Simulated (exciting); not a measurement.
# Energy of GaSn along an even scaling of the cell

System: GaSn (Fm-3m, 2 atoms in the cell).
Method: Kohn-Sham DFT of a periodic cell, PBE, all-electron LAPW+lo, shipped species files, no spin polarisation (exciting sodium).

The 7 runs differ only in the geometry, by an even scaling of the cell at fixed fractional positions. The structure was made by swapping elements on the sites of another compound; it need not be a known phase.

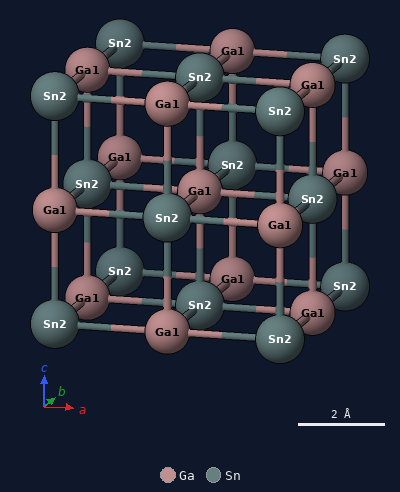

Figure 1. The structure of run 4 (ball-and-stick view of the cell 4 times as large as that of the calculation, set on its symmetry axes, seen slightly off an axis; atoms are numbered from 1 in the order of the input). An atom can appear more than once, as a periodic image.

## Input of run 4
```
<input>
  <title>GaSn</title>
  <structure speciespath="./" tshift="false">
    <crystal scale="1">
      <basevect>0.000000000000 5.157684295101 5.157684295101</basevect>
      <basevect>5.157684295101 0.000000000000 5.157684295101</basevect>
      <basevect>5.157684295101 5.157684295101 0.000000000000</basevect>
    </crystal>
    <species speciesfile="Ga.xml" rmt="2">
      <atom coord="0.500000000000 0.500000000000 0.500000000000"/>
    </species>
    <species speciesfile="Sn.xml" rmt="2.3">
      <atom coord="0.000000000000 0.000000000000 0.000000000000"/>
    </species>
  </structure>
  <groundstate do="fromscratch" ngridk="8 8 8" rgkmax="9" gmaxvr="14" lmaxapw="10" lmaxmat="10" lmaxvr="8" xctype="GGA_PBE" stype="Fermi Dirac" swidth="0.00183747" nempty="10" ValenceRelativity="iora*" epsengy="1e-05" epspot="1e-05" maxscl="60" tforce="true" outputlevel="normal"/>
</input>
```

Command:
```bash
OMP_NUM_THREADS=1 exciting_smp
```

Lattice vectors (Å) and fractional positions of run 4:
```
   0.000000    2.729329    2.729329
   2.729329    0.000000    2.729329
   2.729329    2.729329    0.000000
Ga  0.500000  0.500000  0.500000
Sn  0.000000  0.000000  0.000000
```

Run 6 has the same physical settings and fractional positions; its lattice vectors (Å) are:
```
   0.000000    2.765245    2.765245
   2.765245    0.000000    2.765245
   2.765245    2.765245    0.000000
```

## Results, with one run withheld

```csv
run,volume per atom (Å³),"free energy per atom, from the lowest run given (meV)"
1,19.112,213.21
2,19.518,163.63
3,19.925,120.14
4,20.331,82.83
5,20.738,50.56
6,21.145,?
7,21.551,0.00
```

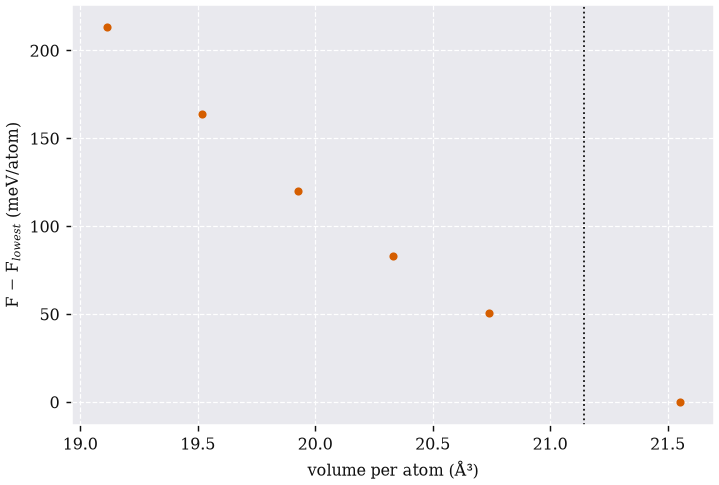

Figure 2. Free energy per atom of the runs given; the dotted line marks run 6.

Fit the runs given and predict run 6.

A cubic polynomial in V^(−2/3) (the Birch–Murnaghan form), fitted to the 6 runs given, misses them by at most 0.08 meV per atom. With x = V^(−2/3) − 0.13496 Å⁻², it reads F = 97.039 + 20342 x + 6.4366e+05 x² + 1.516e+06 x³ (meV per atom). At run 6 it gives 23.09 meV per atom, and the run itself gives 23.05. The fit has no minimum inside this range.

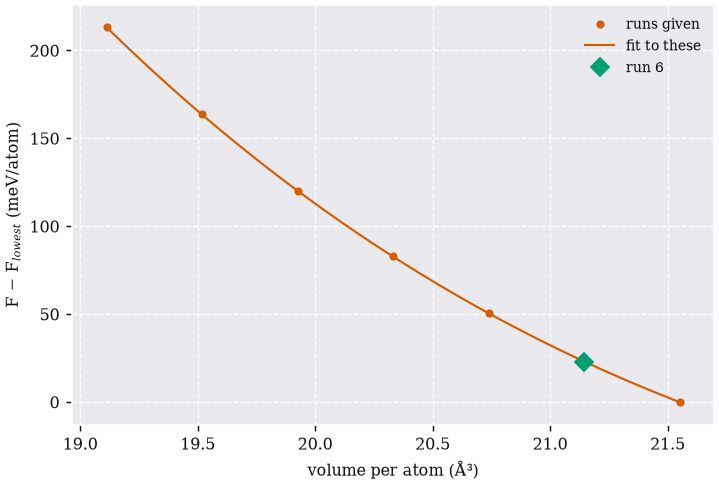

Figure 3. The fit and the withheld run.

## Some lines of the output (run 6)
```
[...]
 Absolute change in total energy   (target) :  0.402798E-03  ( 0.100000E-04)
 Total energy                               :     -8123.19839338
 Fermi energy                               :         0.28193197
 DOS at Fermi energy (states/Ha/cell)       :        38.87395794
 Absolute change in total energy   (target) :  0.274152E-04  ( 0.100000E-04)
 Total energy                               :     -8123.19840079
 Fermi energy                               :         0.28193196
 DOS at Fermi energy (states/Ha/cell)       :        38.87399275
 Absolute change in total energy   (target) :  0.740601E-05  ( 0.100000E-04)
 Total energy                               :     -8123.19840152
 DOS at Fermi energy (states/Ha/cell)       :        38.87399357
 Absolute change in total energy   (target) :  0.732867E-06  ( 0.100000E-04)
 Total energy                               :     -8123.19840126
 DOS at Fermi energy (states/Ha/cell)       :        38.87399330
```

Wall time of the runs with 2 atoms in the input: PBE equation of state (6 runs), 2.1 to 2.8 min each; PBE single point, 2.6 min. They ran on one thread of Arm Neoverse V1. This isn't a like-for-like benchmark. The hosts were shared, so the times are rough.
